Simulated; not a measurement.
Nudged elastic band, with input and output: MoH2Cl4OF2 (part 1 of 2)

- system: MoH2Cl4OF2
- method: RHF/def2-SVP

The run did not end well. It belongs to a series of runs on one base structure; here: band between the two ends.

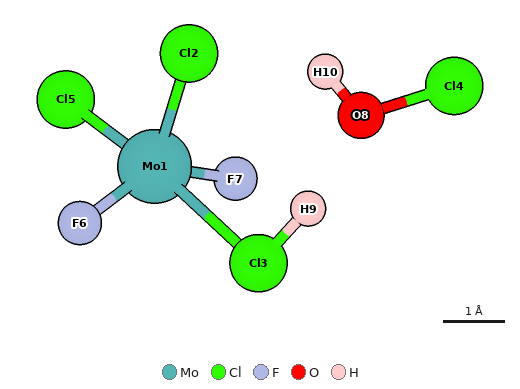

The structure as given in the input (ball-and-stick view, seen at a tilt; atoms are numbered from 1 in the order of the input). Sticks mark near contacts.

## Input
```yaml
crystal:
  periodic: [false, false, false]
  atoms:
    - { symbol: Mo, position_ang: [-0.524294, -1.008888, -0.121684] }
    - { symbol: Cl, position_ang: [-0.7614, 0.319341, 1.779128] }
    - { symbol: Cl, position_ang: [2.209728, -0.269238, -0.274961] }
    - { symbol: Cl, position_ang: [1.784906, 3.927312, 0.945615] }
    - { symbol: Cl, position_ang: [-2.706104, -1.760747, -0.167015] }
    - { symbol: F, position_ang: [0.233939, -2.559147, 0.390203] }
    - { symbol: F, position_ang: [-0.649531, 0.113734, -1.524848] }
    - { symbol: O, position_ang: [1.816895, 2.329135, 1.421625] }
    - { symbol: H, position_ang: [2.189986, 0.85971, 0.363024] }
    - { symbol: H, position_ang: [0.983577, 2.143487, 1.847714] }
basis:
  gaussian: { orbitals: def2-SVP }
hamiltonian:
  xc: hf
neb:
  order_check: false
  images: 5
  f_tol: 0.05
  max_iterations: 60
  final_atoms:
    - { symbol: Mo, position_ang: [-0.42701744, -0.57765259, -0.33640162] }
    - { symbol: Cl, position_ang: [2.80130154, 2.22002, 2.23525736] }
    - { symbol: Cl, position_ang: [2.42579009, -0.63126784, -0.26819105] }
    - { symbol: Cl, position_ang: [-1.1619954, 2.03579181, 1.34657837] }
    - { symbol: Cl, position_ang: [-2.74319704, -0.59364248, -0.43556973] }
    - { symbol: F, position_ang: [-0.24466183, -1.96524004, 0.812665] }
    - { symbol: F, position_ang: [-0.13252627, -0.09441414, -2.05651113] }
    - { symbol: O, position_ang: [-0.0603085, 0.96676052, 0.69370836] }
    - { symbol: H, position_ang: [2.5793628, 0.35199565, 0.54617793] }
    - { symbol: H, position_ang: [1.54095404, 2.3823481, 2.12108753] }
  initial_path:
    images:
      - { positions_ang: [[-0.524294, -1.008888, -0.121684], [-0.7614, 0.319341, 1.779128], [2.209728, -0.269238, -0.274961], [1.784906, 3.927312, 0.945615], [-2.706104, -1.760747, -0.167015], [0.233939, -2.559147, 0.390203], [-0.649531, 0.113734, -1.524848], [1.816895, 2.329135, 1.421625], [2.189986, 0.85971, 0.363024], [0.983577, 2.143487, 1.847714]] }
      - { positions_ang: [[-0.34672111, -0.68347016, -0.07373901], [-0.4984551, 0.24087819, 2.07926092], [2.24563365, -0.16889364, -0.18237192], [1.1710076, 3.37629003, 0.60421257], [-2.57093453, -1.20618601, -0.09751144], [0.17542391, -2.30617942, 0.29324995], [-0.43442895, 0.03908498, -1.59859962], [1.67474401, 2.05729436, 1.15648284], [2.17242828, 0.94138702, 0.63185522], [0.98900425, 1.80449364, 1.84596151]] }
      - { positions_ang: [[-0.16914822, -0.35805231, -0.02579403], [-0.23551019, 0.16241539, 2.37939383], [2.2815393, -0.06854928, -0.08978285], [0.55710921, 2.82526807, 0.26281013], [-2.43576507, -0.65162501, -0.02800788], [0.11690882, -2.05321184, 0.19629689], [-0.21932691, -0.03556405, -1.67235124], [1.53259302, 1.78545372, 0.89134068], [2.15487055, 1.02306403, 0.90068644], [0.99443149, 1.46550028, 1.84420901]] }
      - { positions_ang: [[0.00842467, -0.03263447, 0.02215096], [0.02743471, 0.08395258, 2.67952675], [2.31744494, 0.03179508, 0.00280623], [-0.05678919, 2.2742461, -0.0785923], [-2.3005956, -0.09706402, 0.04149568], [0.05839374, -1.80024425, 0.09934384], [-0.00422486, -0.11021307, -1.74610286], [1.39044203, 1.51361307, 0.62619852], [2.13731283, 1.10474105, 1.16951766], [0.99985874, 1.12650692, 1.84245652]] }
      - { positions_ang: [[-0.1367227, -0.21430718, -0.09736657], [0.95205699, 0.79597506, 2.53143695], [2.35355999, -0.18922589, -0.0875262], [-0.42519126, 2.19476134, 0.39646459], [-2.44812941, -0.26259017, -0.11752612], [-0.04262479, -1.85524285, 0.33711756], [-0.046992, -0.10494676, -1.84957228], [0.90685852, 1.33132889, 0.6487018], [2.28466282, 0.85382592, 0.96173775], [1.18022384, 1.54512065, 1.93533352]] }
      - { positions_ang: [[-0.28187007, -0.39597988, -0.2168841], [1.87667927, 1.50799753, 2.38334715], [2.38967504, -0.41024687, -0.17785862], [-0.79359333, 2.11527658, 0.87152148], [-2.59566323, -0.42811633, -0.27654792], [-0.14364331, -1.91024144, 0.57489128], [-0.08975914, -0.09968045, -1.95304171], [0.42327501, 1.14904471, 0.67120508], [2.43201281, 0.60291079, 0.75395784], [1.36058894, 1.96373437, 2.02821052]] }
      - { positions_ang: [[-0.42701744, -0.57765259, -0.33640162], [2.80130154, 2.22002, 2.23525736], [2.42579009, -0.63126784, -0.26819105], [-1.1619954, 2.03579181, 1.34657837], [-2.74319704, -0.59364248, -0.43556973], [-0.24466183, -1.96524004, 0.812665], [-0.13252627, -0.09441414, -2.05651113], [-0.0603085, 0.96676052, 0.69370836], [2.5793628, 0.35199565, 0.54617793], [1.54095404, 2.3823481, 2.12108753]] }
```

Run on 4 threads of Arm Neoverse V1, 24 GiB of memory available, shared host.

Command:
```bash
dft run input.yaml --threads 4 --pin off --max-ram 5120MiB --backend cpu --events-out ev --progress --plain --runs-dir out
```

## The program's output
```
Engine: dft, aarch64-unknown-linux-gnu
Functional definition: HF
  exchange = exact_x
  correlation = 0
1575 factors; integrals over basis functions are off by at most 3.2e-4 eV
mean field evaluation 1: about -59306.2113 eV, gradient 5.0e1 eV
mean field evaluation 2: about -59306.5366 eV, gradient 5.0e1 eV
mean field evaluation 4: about -59312.1287 eV, gradient 4.9e0 eV
mean field evaluation 8: about -59312.2336 eV, gradient 1.8e-1 eV
mean field evaluation 16: about -59306.6486 eV, gradient 3.6e1 eV
mean field evaluation 32: about -59309.1142 eV, gradient 1.9e0 eV
mean field -59312.23397575 eV, -2179.6843953326 hartree, gradient 7.5e-5 eV, S^2 0.000000; 0 other end points of the search recorded, 0 dependent functions left out
the calculation of the forces begins
reference -59312.23397575 eV, -2179.6843953326 hartree; 55, 55 occupied and 100, 100 virtual orbitals, 1575 factors
1578 factors; integrals over basis functions are off by at most 8.1e-4 eV
mean field evaluation 64: about -59311.9110 eV, gradient 6.8e-1 eV
mean field evaluation 96: about -59304.1547 eV, gradient 1.7e1 eV
mean field -59311.93855778 eV, -2179.6735389226 hartree, gradient 6.9e-5 eV, S^2 0.000000; 0 other end points of the search recorded, 0 dependent functions left out
[... from here on the field's lines of each further geometry are left out, up to the last ...]
NEB iter   1: max|band force component| = 5.575e1 eV/Å  barrier→ = 15.7722 eV  barrier← = 15.4768 eV  Δτ_max = 0.1988 Å  (1292 SCF iters)
NEB iter   2: max|band force component| = 1.804e1 eV/Å  barrier→ = 7.1705 eV  barrier← = 6.8751 eV  Δτ_max = 0.2000 Å  (423 SCF iters)
NEB iter   3: max|band force component| = 9.014e0 eV/Å  barrier→ = 5.6021 eV  barrier← = 5.3067 eV  Δτ_max = 0.2000 Å  (460 SCF iters)
NEB iter   4: max|band force component| = 4.356e0 eV/Å  barrier→ = 4.3513 eV  barrier← = 4.0558 eV  Δτ_max = 0.2000 Å  (467 SCF iters)
NEB iter   5: max|band force component| = 4.705e0 eV/Å  barrier→ = 2.8136 eV  barrier← = 2.5181 eV  Δτ_max = 0.1012 Å  (440 SCF iters)
NEB iter   6: max|band force component| = 2.492e0 eV/Å  barrier→ = 2.2854 eV  barrier← = 1.9899 eV  Δτ_max = 0.1014 Å  (422 SCF iters)
NEB iter   7: max|band force component| = 1.235e0 eV/Å  barrier→ = 1.7930 eV  barrier← = 1.4976 eV  Δτ_max = 0.2000 Å  (401 SCF iters)
NEB iter   8: max|band force component| = 4.563e0 eV/Å  barrier→ = 1.4263 eV  barrier← = 1.1308 eV  Δτ_max = 0.1009 Å  (399 SCF iters)
NEB iter   9: max|band force component| = 9.780e-1 eV/Å  barrier→ = 1.3118 eV  barrier← = 1.0164 eV  Δτ_max = 0.1981 Å  (393 SCF iters)
NEB iter  10: max|band force component| = 5.535e-1 eV/Å  barrier→ = 1.2268 eV  barrier← = 0.9314 eV  Δτ_max = 0.2000 Å  (411 SCF iters)
NEB iter  11: max|band force component| = 6.784e-1 eV/Å  barrier→ = 1.3031 eV  barrier← = 1.0077 eV  Δτ_max = 0.1015 Å  (403 SCF iters)
NEB iter  12: max|band force component| = 7.194e-1 eV/Å  barrier→ = 1.2852 eV  barrier← = 0.9898 eV  CI = image 2  Δτ_max = 0.1027 Å  (408 SCF iters)
NEB iter  13: max|band force component| = 1.263e0 eV/Å  barrier→ = 1.4695 eV  barrier← = 1.1741 eV  CI = image 2  Δτ_max = 0.0512 Å  (391 SCF iters)
NEB iter  14: max|band force component| = 1.149e0 eV/Å  barrier→ = 1.4931 eV  barrier← = 1.1976 eV  CI = image 2  Δτ_max = 0.0996 Å  (394 SCF iters)
NEB iter  15: max|band force component| = 1.167e0 eV/Å  barrier→ = 1.5301 eV  barrier← = 1.2347 eV  CI = image 2  Δτ_max = 0.0997 Å  (401 SCF iters)
NEB iter  16: max|band force component| = 1.102e0 eV/Å  barrier→ = 1.5522 eV  barrier← = 1.2568 eV  CI = image 2  Δτ_max = 0.1006 Å  (397 SCF iters)
NEB iter  17: max|band force component| = 1.050e0 eV/Å  barrier→ = 1.5493 eV  barrier← = 1.2539 eV  CI = image 2  Δτ_max = 0.1970 Å  (398 SCF iters)
NEB iter  18: max|band force component| = 9.373e-1 eV/Å  barrier→ = 1.4861 eV  barrier← = 1.1907 eV  CI = image 2  Δτ_max = 0.2000 Å  (402 SCF iters)
NEB iter  19: max|band force component| = 2.037e0 eV/Å  barrier→ = 1.4935 eV  barrier← = 1.1981 eV  CI = image 2  Δτ_max = 0.1006 Å  (404 SCF iters)
NEB iter  20: max|band force component| = 7.628e-1 eV/Å  barrier→ = 1.6524 eV  barrier← = 1.3569 eV  CI = image 2  Δτ_max = 0.2000 Å  (407 SCF iters)
NEB iter  21: max|band force component| = 5.752e-1 eV/Å  barrier→ = 1.7845 eV  barrier← = 1.4891 eV  CI = image 2  Δτ_max = 0.1999 Å  (422 SCF iters)
NEB iter  22: max|band force component| = 1.941e0 eV/Å  barrier→ = 1.7705 eV  barrier← = 1.4750 eV  CI = image 2  Δτ_max = 0.1016 Å  (409 SCF iters)
NEB iter  23: max|band force component| = 7.770e-1 eV/Å  barrier→ = 1.7364 eV  barrier← = 1.4410 eV  CI = image 2  Δτ_max = 0.1405 Å  (400 SCF iters)
NEB iter  24: max|band force component| = 1.158e0 eV/Å  barrier→ = 1.6630 eV  barrier← = 1.3675 eV  CI = image 2  Δτ_max = 0.0702 Å  (393 SCF iters)
NEB iter  25: max|band force component| = 1.365e0 eV/Å  barrier→ = 1.5767 eV  barrier← = 1.2812 eV  CI = image 2  Δτ_max = 0.0708 Å  (403 SCF iters)
NEB iter  26: max|band force component| = 1.464e0 eV/Å  barrier→ = 1.4246 eV  barrier← = 1.1292 eV  CI = image 2  Δτ_max = 0.0701 Å  (405 SCF iters)
NEB iter  27: max|band force component| = 1.321e0 eV/Å  barrier→ = 1.2688 eV  barrier← = 0.9734 eV  CI = image 2  Δτ_max = 0.0703 Å  (399 SCF iters)
NEB iter  28: max|band force component| = 1.053e0 eV/Å  barrier→ = 1.1301 eV  barrier← = 0.8347 eV  CI = image 2  Δτ_max = 0.0706 Å  (400 SCF iters)
NEB iter  29: max|band force component| = 9.850e-1 eV/Å  barrier→ = 1.0754 eV  barrier← = 0.7800 eV  CI = image 2  Δτ_max = 0.1415 Å  (407 SCF iters)
NEB iter  30: max|band force component| = 2.014e0 eV/Å  barrier→ = 1.0257 eV  barrier← = 0.7303 eV  CI = image 2  Δτ_max = 0.0704 Å  (404 SCF iters)
NEB iter  31: max|band force component| = 1.867e0 eV/Å  barrier→ = 1.0142 eV  barrier← = 0.7188 eV  CI = image 2  Δτ_max = 0.1404 Å  (405 SCF iters)
NEB iter  32: max|band force component| = 8.410e-1 eV/Å  barrier→ = 0.9527 eV  barrier← = 0.6573 eV  CI = image 2  Δτ_max = 0.0854 Å  (417 SCF iters)
NEB iter  33: max|band force component| = 3.854e-1 eV/Å  barrier→ = 0.9285 eV  barrier← = 0.6330 eV  CI = image 2  Δτ_max = 0.0881 Å  (401 SCF iters)
NEB iter  34: max|band force component| = 5.291e-1 eV/Å  barrier→ = 0.9053 eV  barrier← = 0.6099 eV  CI = image 2  Δτ_max = 0.0448 Å  (403 SCF iters)
NEB iter  35: max|band force component| = 5.121e-1 eV/Å  barrier→ = 0.9039 eV  barrier← = 0.6085 eV  CI = image 2  Δτ_max = 0.0900 Å  (403 SCF iters)
NEB iter  36: max|band force component| = 1.579e0 eV/Å  barrier→ = 0.8853 eV  barrier← = 0.5899 eV  CI = image 2  Δτ_max = 0.0454 Å  (391 SCF iters)
NEB iter  37: max|band force component| = 4.455e-1 eV/Å  barrier→ = 0.8904 eV  barrier← = 0.5950 eV  CI = image 2  Δτ_max = 0.0890 Å  (392 SCF iters)
NEB iter  38: max|band force component| = 3.895e-1 eV/Å  barrier→ = 0.8752 eV  barrier← = 0.5798 eV  CI = image 2  Δτ_max = 0.1725 Å  (401 SCF iters)
NEB iter  39: max|band force component| = 5.263e-1 eV/Å  barrier→ = 0.8873 eV  barrier← = 0.5918 eV  CI = image 2  Δτ_max = 0.0896 Å  (393 SCF iters)
NEB iter  40: max|band force component| = 7.493e-1 eV/Å  barrier→ = 0.8564 eV  barrier← = 0.5610 eV  CI = image 2  Δτ_max = 0.0451 Å  (398 SCF iters)
NEB iter  41: max|band force component| = 3.673e-1 eV/Å  barrier→ = 0.8506 eV  barrier← = 0.5551 eV  CI = image 2  Δτ_max = 0.0893 Å  (411 SCF iters)
NEB iter  42: max|band force component| = 3.514e-1 eV/Å  barrier→ = 0.8414 eV  barrier← = 0.5460 eV  CI = image 2  Δτ_max = 0.0894 Å  (394 SCF iters)
NEB iter  43: max|band force component| = 3.168e-1 eV/Å  barrier→ = 0.8321 eV  barrier← = 0.5367 eV  CI = image 2  Δτ_max = 0.1774 Å  (408 SCF iters)
NEB iter  44: max|band force component| = 2.986e-1 eV/Å  barrier→ = 0.8559 eV  barrier← = 0.5605 eV  CI = image 3  Δτ_max = 0.1981 Å  (402 SCF iters)
NEB iter  45: max|band force component| = 3.116e-1 eV/Å  barrier→ = 0.8423 eV  barrier← = 0.5469 eV  CI = image 3  Δτ_max = 0.1971 Å  (405 SCF iters)
NEB iter  46: max|band force component| = 3.632e-1 eV/Å  barrier→ = 0.8285 eV  barrier← = 0.5331 eV  CI = image 3  Δτ_max = 0.1990 Å  (405 SCF iters)
NEB iter  47: max|band force component| = 4.868e-1 eV/Å  barrier→ = 0.8450 eV  barrier← = 0.5495 eV  CI = image 3  Δτ_max = 0.1003 Å  (402 SCF iters)
NEB iter  48: max|band force component| = 5.408e-1 eV/Å  barrier→ = 0.8908 eV  barrier← = 0.5954 eV  CI = image 3  Δτ_max = 0.1013 Å  (408 SCF iters)
NEB iter  49: max|band force component| = 6.099e-1 eV/Å  barrier→ = 0.9922 eV  barrier← = 0.6968 eV  CI = image 3  Δτ_max = 0.1018 Å  (405 SCF iters)
NEB iter  50: max|band force component| = 6.961e-1 eV/Å  barrier→ = 1.0480 eV  barrier← = 0.7526 eV  CI = image 3  Δτ_max = 0.2000 Å  (407 SCF iters)
NEB iter  51: max|band force component| = 6.561e-1 eV/Å  barrier→ = 1.2118 eV  barrier← = 0.9164 eV  CI = image 3  Δτ_max = 0.1972 Å  (419 SCF iters)
NEB iter  52: max|band force component| = 2.926e-1 eV/Å  barrier→ = 1.1927 eV  barrier← = 0.8973 eV  CI = image 3  Δτ_max = 0.0391 Å  (407 SCF iters)
NEB iter  53: max|band force component| = 2.152e-1 eV/Å  barrier→ = 1.1756 eV  barrier← = 0.8802 eV  CI = image 3  Δτ_max = 0.0842 Å  (413 SCF iters)
NEB iter  54: max|band force component| = 2.215e-1 eV/Å  barrier→ = 1.1525 eV  barrier← = 0.8570 eV  CI = image 3  Δτ_max = 0.0421 Å  (412 SCF iters)
NEB iter  55: max|band force component| = 2.780e-1 eV/Å  barrier→ = 1.1412 eV  barrier← = 0.8457 eV  CI = image 3  Δτ_max = 0.0842 Å  (410 SCF iters)
NEB iter  56: max|band force component| = 2.922e-1 eV/Å  barrier→ = 1.1233 eV  barrier← = 0.8279 eV  CI = image 3  Δτ_max = 0.1694 Å  (401 SCF iters)
NEB iter  57: max|band force component| = 2.921e-1 eV/Å  barrier→ = 1.1102 eV  barrier← = 0.8148 eV  CI = image 3  Δτ_max = 0.0848 Å  (403 SCF iters)
NEB iter  58: max|band force component| = 2.993e-1 eV/Å  barrier→ = 1.0926 eV  barrier← = 0.7972 eV  CI = image 3  Δτ_max = 0.0422 Å  (402 SCF iters)
NEB iter  59: max|band force component| = 3.005e-1 eV/Å  barrier→ = 1.0780 eV  barrier← = 0.7826 eV  CI = image 3  Δτ_max = 0.0422 Å  (414 SCF iters)
the calculation of the forces begins
reference -59311.81390396 eV, -2179.6689579791 hartree; 55, 55 occupied and 100, 100 virtual orbitals, 1576 factors
these checks for a lower state are left out or cut short: starts, cluster_reference, orbital_swaps, neighbouring_geometries, increment
1580 factors; integrals over basis functions are off by at most 6.1e-4 eV
mean field evaluation 3424: about -59311.3177 eV, gradient 1.7e0 eV
mean field -59311.89898165 eV, -2179.6720845265 hartree, gradient 1.8e-5 eV, S^2 0.000000; 0 other end points of the search recorded, 0 dependent functions left out
the calculation of the forces begins
reference -59311.89898165 eV, -2179.6720845265 hartree; 55, 55 occupied and 100, 100 virtual orbitals, 1580 factors
NEB iter  60: max|band force component| = 3.500e-1 eV/Å  barrier→ = 1.0647 eV  barrier← = 0.7693 eV  CI = image 3  Δτ_max = 0.0424 Å  (411 SCF iters)
```

Cost: the run behind this (10 atoms in its input) lasted 20 min of wall time on 4 threads of Arm Neoverse V1. The machine was shared, so the time is rough. The program was a development build.
